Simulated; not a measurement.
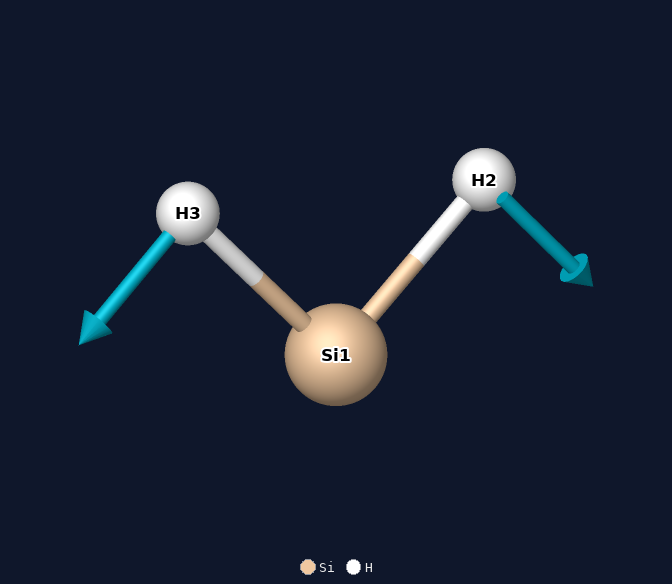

The arrows show one normal mode. Harmonic vibrations computed with RKS PBE0-D4/def2-TZVP at a stationary point of the same level.

Describe the motion.

Answer. Mostly H–Si–H bending.

Estimate its harmonic wavenumber.

Answer. 1010 cm⁻¹; it is mode 1 of 3 counted from the lowest.

The PBE0-D4/def2-TZVP vibrational analysis behind this (3 atoms in its input) needed 1.1 s of wall time on 2 threads of Arm Neoverse V2. The host was shared, and the program was a development build.
